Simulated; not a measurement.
**Nudged elastic band of GaH$_{4}$Br**

- system: GaH$_{4}$Br
- method: RKS PBE-D4/def2-SVPD

It belongs to a series of runs on one base structure; here: band between the two ends.

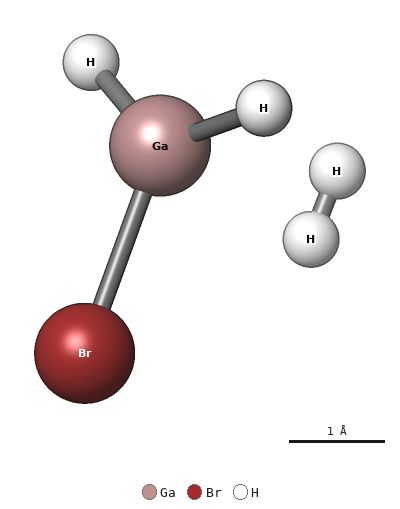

Figure 1. The starting structure (ball-and-stick view, seen at a tilt). Sticks mark near contacts.

### The input
```yaml
crystal:
  periodic: [false, false, false]
  atoms:
    - { symbol: Ga, position_ang: [-0.775736, -0.08095, -0.19844] }
    - { symbol: Br, position_ang: [-0.741334, -1.417869, 1.71409] }
    - { symbol: H, position_ang: [-0.522845, -0.847524, -1.540191] }
    - { symbol: H, position_ang: [-1.163298, 1.415234, 0.052782] }
    - { symbol: H, position_ang: [1.601362, 0.240808, 0.299965] }
    - { symbol: H, position_ang: [1.601852, 0.690501, -0.328106] }
basis:
  gaussian: { orbitals: def2-SVPD }
hamiltonian:
  xc: pbe
  dispersion: d4
neb:
  order_check: false
  images: 5
  f_tol: 0.03
  max_iterations: 60
  final_atoms:
    - { symbol: Ga, position_ang: [-0.3559049, 0.34852558, -0.63882948] }
    - { symbol: Br, position_ang: [0.12001079, -1.21540238, 1.7765135] }
    - { symbol: H, position_ang: [-0.67890999, -0.78448428, -1.67270857] }
    - { symbol: H, position_ang: [-1.3170029, 1.4572449, -0.08848512] }
    - { symbol: H, position_ang: [1.01001146, -0.35119428, 0.90620985] }
    - { symbol: H, position_ang: [1.22179653, 0.54551045, -0.28260019] }
  initial_path:
    images:
      - { positions_ang: [[-0.775736, -0.08095, -0.19844], [-0.741334, -1.417869, 1.71409], [-0.522845, -0.847524, -1.540191], [-1.163298, 1.415234, 0.052782], [1.601362, 0.240808, 0.299965], [1.601852, 0.690501, -0.328106]] }
      - { positions_ang: [[-0.71555581, 0.00635001, -0.30524527], [-0.48048884, -1.363257, 1.75161299], [-0.58627779, -0.80820337, -1.61600696], [-1.22252602, 1.44034562, -0.01714385], [1.48284648, 0.11936949, 0.43501478], [1.522003, 0.60559525, -0.2481317]] }
      - { positions_ang: [[-0.65537562, 0.09365003, -0.41205054], [-0.21964368, -1.308645, 1.78913598], [-0.64971059, -0.76888273, -1.69182292], [-1.28175405, 1.46545724, -0.08706969], [1.36433095, -0.00206902, 0.57006457], [1.44215399, 0.5206895, -0.1681574]] }
      - { positions_ang: [[-0.59519544, 0.18095004, -0.51885581], [0.04120148, -1.254033, 1.82665898], [-0.71314338, -0.7295621, -1.76763887], [-1.34098207, 1.49056885, -0.15699554], [1.24581543, -0.12350754, 0.70511435], [1.36230499, 0.43578374, -0.0881831]] }
      - { positions_ang: [[-0.51543192, 0.23680855, -0.55884703], [0.06747125, -1.24115613, 1.80994382], [-0.70173225, -0.74786949, -1.73599544], [-1.33298901, 1.47946087, -0.13415873], [1.1672141, -0.19940312, 0.77214618], [1.31546884, 0.47235931, -0.1529888]] }
      - { positions_ang: [[-0.43566841, 0.29266707, -0.59883825], [0.09374102, -1.22827925, 1.79322866], [-0.69032112, -0.76617689, -1.704352], [-1.32499596, 1.46835288, -0.11132193], [1.08861278, -0.2752987, 0.83917802], [1.26863269, 0.50893488, -0.21779449]] }
      - { positions_ang: [[-0.3559049, 0.34852558, -0.63882948], [0.12001079, -1.21540238, 1.7765135], [-0.67890999, -0.78448428, -1.67270857], [-1.3170029, 1.4572449, -0.08848512], [1.01001146, -0.35119428, 0.90620985], [1.22179653, 0.54551045, -0.28260019]] }
```

Run as:
```bash
dft run input.yaml --threads 2 --pin off --max-ram 3072MiB --backend cpu --events-out ev --progress --plain --runs-dir out
```

### What the program printed
```
Engine: dft, x86_64-unknown-linux-gnu
Functional definition: PBE
  parameter kappa = 0.804
  parameter beta = 0.06672455060314922
  exchange = pbe_x(kappa = kappa, mu = beta*pi^2/3)
  correlation = pbe_c(beta = beta)
1110 factors; their error is unknown
mean field evaluation 1: about -122454.3199 eV, gradient 3.3e1 eV
mean field evaluation 2: about -122453.3023 eV, gradient 4.7e1 eV
mean field evaluation 4: about -122455.9386 eV, gradient 1.9e0 eV
mean field evaluation 8: about -122455.9510 eV, gradient 9.4e-2 eV
mean field evaluation 16: about -122455.9141 eV, gradient 3.5e-5 eV
mean field -122455.91411826 eV, -4500.1718402462 hartree, gradient 3.5e-5 eV, S^2 0.000000; 0 other end points of the search recorded, 0 dependent functions left out
the calculation of the forces begins
reference -122455.91416691 eV, -4500.1718420340 hartree; 35, 35 occupied and 76, 76 virtual orbitals, 1110 factors
1110 factors; their error is unknown
mean field -122454.87651648 eV, -4500.1337090840 hartree, gradient 3.5e-5 eV, S^2 0.000000; 0 other end points of the search recorded, 0 dependent functions left out
[... from here on the field's lines of each further geometry are left out, up to the last ...]
NEB iter   1: max|band force component| = 1.686e0 eV/Å  barrier→ = 1.2373 eV  barrier← = 0.2011 eV  Δτ_max = 0.2000 Å  (179 SCF iters)
NEB iter   2: max|band force component| = 1.023e0 eV/Å  barrier→ = 1.0362 eV  barrier← = 0.0000 eV  Δτ_max = 0.1858 Å  (153 SCF iters)
NEB iter   3: max|band force component| = 6.432e-1 eV/Å  barrier→ = 1.0362 eV  barrier← = 0.0000 eV  Δτ_max = 0.0552 Å  (143 SCF iters)
NEB iter   4: max|band force component| = 2.085e-1 eV/Å  barrier→ = 1.0063 eV  barrier← = -0.0298 eV  CI = image 5  Δτ_max = 0.0619 Å  (139 SCF iters)
NEB iter   5: max|band force component| = 9.289e-2 eV/Å  barrier→ = 1.0290 eV  barrier← = -0.0071 eV  CI = image 5  Δτ_max = 0.0355 Å  (140 SCF iters)
NEB iter   6: max|band force component| = 8.490e-2 eV/Å  barrier→ = 1.0347 eV  barrier← = -0.0014 eV  CI = image 5  Δτ_max = 0.0243 Å  (138 SCF iters)
NEB iter   7: max|band force component| = 5.627e-2 eV/Å  barrier→ = 1.0360 eV  barrier← = -0.0001 eV  CI = image 5  Δτ_max = 0.0163 Å  (139 SCF iters)
NEB iter   8: max|band force component| = 3.021e-2 eV/Å  barrier→ = 1.0364 eV  barrier← = 0.0002 eV  CI = image 5  Δτ_max = 0.0100 Å  (130 SCF iters)
the calculation of the forces begins
reference -122454.99767365 eV, -4500.1381615281 hartree; 35, 35 occupied and 76, 76 virtual orbitals, 1110 factors
1110 factors; their error is unknown
mean field -122454.87515149 eV, -4500.1336589217 hartree, gradient 1.1e-5 eV, S^2 0.000000; 1 other end points of the search recorded, 0 dependent functions left out
the calculation of the forces begins
reference -122454.87520054 eV, -4500.1336607244 hartree; 35, 35 occupied and 76, 76 virtual orbitals, 1110 factors
NEB iter   9: max|band force component| = 1.598e-2 eV/Å  barrier→ = 1.0365 eV  barrier← = 0.0004 eV  CI = image 5  Δτ_max = 0.0000 Å  (262 SCF iters)
```

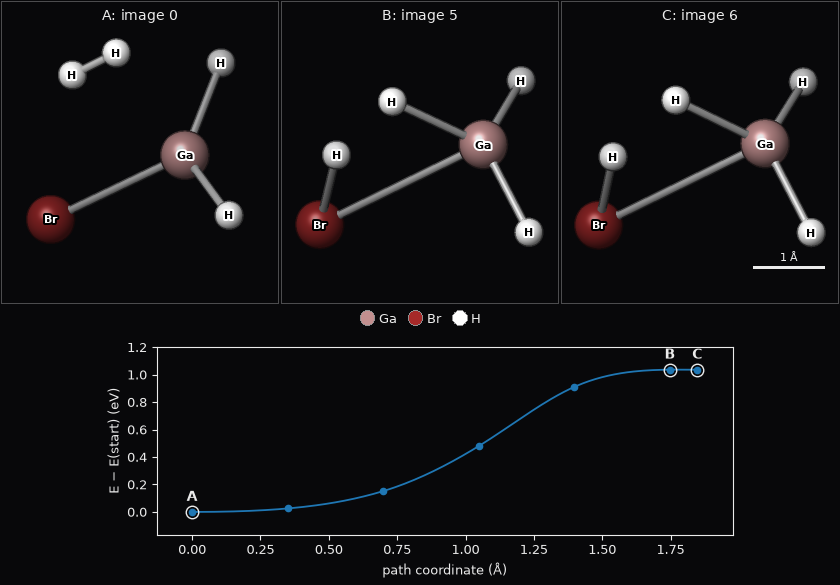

Figure 2. Images of the last band (counted from 0; ball-and-stick, seen at a tilt) above the energy along the path; the line is a cubic interpolation that uses the forces. The highest image is number 5, 1.037 eV above the start and 0.000 eV above the end (the climbing image); the end lies 1.036 eV above the start. The path is 1.85 Å long. The band converged in 9 iterations.

```
Total energy: -122454.97720294 eV, -4500.1374092434 hartree
Atom 0 at    -0.369401     0.328505    -0.615735 Å, force    -0.010322    -0.003482     0.000285 eV/Å
Atom 1 at     0.119968    -1.202012     1.756032 Å, force    -0.010761    -0.007057     0.005376 eV/Å
Atom 2 at    -0.661102    -0.795966    -1.663234 Å, force     0.000935     0.000792     0.000591 eV/Å
Atom 3 at    -1.302844     1.460668    -0.073901 Å, force     0.001163    -0.000013    -0.000309 eV/Å
Atom 4 at     0.994620    -0.312390     0.845378 Å, force     0.012982     0.010067    -0.008889 eV/Å
Atom 5 at     1.218760     0.521396    -0.248441 Å, force     0.006003    -0.000307     0.002947 eV/Å
Dipole moment:     0.034966     0.103408    -0.132745 e Å
this run last wrote the band of iteration 9 to [file]
```

### The last band as extended XYZ (Å, eV, eV/Å)
```
6
Properties=species:S:1:pos:R:3:forces:R:3 image=0 energy=-122456.01368
Ga   -0.7757   -0.0809   -0.1984    0.0078   0.0070  -0.0064
Br   -0.7413   -1.4179    1.7141   -0.0036  -0.0024   0.0021
H    -0.5228   -0.8475   -1.5402   -0.0056   0.0070   0.0097
H    -1.1633    1.4152    0.0528   -0.0008  -0.0127  -0.0040
H     1.6014    0.2408    0.3000    0.0009  -0.0053   0.0074
H     1.6019    0.6905   -0.3281    0.0012   0.0064  -0.0088
6
Properties=species:S:1:pos:R:3:forces:R:3 image=1 energy=-122455.98819
Ga   -0.7229   -0.0409   -0.2333   -0.0323  -0.0264   0.0244
Br   -0.5257   -1.3498    1.7041   -0.1044  -0.0340   0.0061
H    -0.5312   -0.8131   -1.5818    0.0051  -0.0128   0.0213
H    -1.1716    1.4400    0.0057    0.0054  -0.0138   0.0206
H     1.4266    0.1514    0.3614    0.0768   0.0464  -0.0350
H     1.5249    0.6126   -0.2559    0.0494   0.0406  -0.0374
6
Properties=species:S:1:pos:R:3:forces:R:3 image=2 energy=-122455.86167
Ga   -0.6590    0.0104   -0.2805   -0.1724  -0.1633   0.1623
Br   -0.3098   -1.2813    1.6936   -0.3313  -0.0958   0.0023
H    -0.5443   -0.7897   -1.6227    0.0446  -0.0021   0.0575
H    -1.1852    1.4654   -0.0335    0.0539  -0.0347   0.0344
H     1.2742    0.0608    0.4275    0.2290   0.1760  -0.1574
H     1.4241    0.5346   -0.1843    0.1763   0.1199  -0.0992
6
Properties=species:S:1:pos:R:3:forces:R:3 image=3 energy=-122455.53351
Ga   -0.5616    0.1023   -0.3715   -0.4005  -0.4484   0.4746
Br   -0.1147   -1.2260    1.6932   -0.5346  -0.1031  -0.0696
H    -0.5723   -0.7904   -1.6539    0.1435   0.0262   0.0375
H    -1.2186    1.4832   -0.0511    0.1477   0.0115   0.0267
H     1.1447   -0.0375    0.5148    0.3748   0.4615  -0.5037
H     1.3225    0.4685   -0.1314    0.2690   0.0522   0.0345
6
Properties=species:S:1:pos:R:3:forces:R:3 image=4 energy=-122455.10224
Ga   -0.4531    0.2237   -0.5005   -0.2256  -0.2892   0.3189
Br    0.0393   -1.1958    1.7134   -0.2199   0.0218  -0.1200
H    -0.6144   -0.8008   -1.6623    0.1256  -0.0150  -0.0001
H    -1.2628    1.4778   -0.0566    0.1072   0.0498   0.0451
H     1.0438   -0.1619    0.6513    0.1320   0.4051  -0.5216
H     1.2473    0.4571   -0.1452    0.0807  -0.1726   0.2777
6
Properties=species:S:1:pos:R:3:forces:R:3 image=5 energy=-122454.97715
Ga   -0.3694    0.3285   -0.6157   -0.0103  -0.0035   0.0003
Br    0.1200   -1.2020    1.7560   -0.0108  -0.0071   0.0054
H    -0.6611   -0.7960   -1.6632    0.0009   0.0008   0.0006
H    -1.3028    1.4607   -0.0739    0.0012   0.0000  -0.0003
H     0.9946   -0.3124    0.8454    0.0130   0.0101  -0.0089
H     1.2188    0.5214   -0.2484    0.0060  -0.0003   0.0029
6
Properties=species:S:1:pos:R:3:forces:R:3 image=6 energy=-122454.97751
Ga   -0.3559    0.3485   -0.6388    0.0102   0.0011  -0.0039
Br    0.1200   -1.2154    1.7765    0.0070   0.0115  -0.0159
H    -0.6789   -0.7845   -1.6727    0.0018   0.0080   0.0129
H    -1.3170    1.4572   -0.0885    0.0055  -0.0086  -0.0019
H     1.0100   -0.3512    0.9062   -0.0071  -0.0114   0.0143
H     1.2218    0.5455   -0.2826   -0.0175  -0.0007  -0.0055
```

### Key numbers

```tsv
quantity	value
outcome	converged
highest image above the start	1.036 eV
highest image above the end	0.000 eV
hardware	2 threads of Intel Xeon @ 2.90GHz (Ice Lake), 16 GiB of memory available, shared host
wall time	76 s (CPU time 2.4 min)
peak memory	0.18 GiB
```

### Remarks

Whether the highest image is a saddle point, and of what order, was not checked.
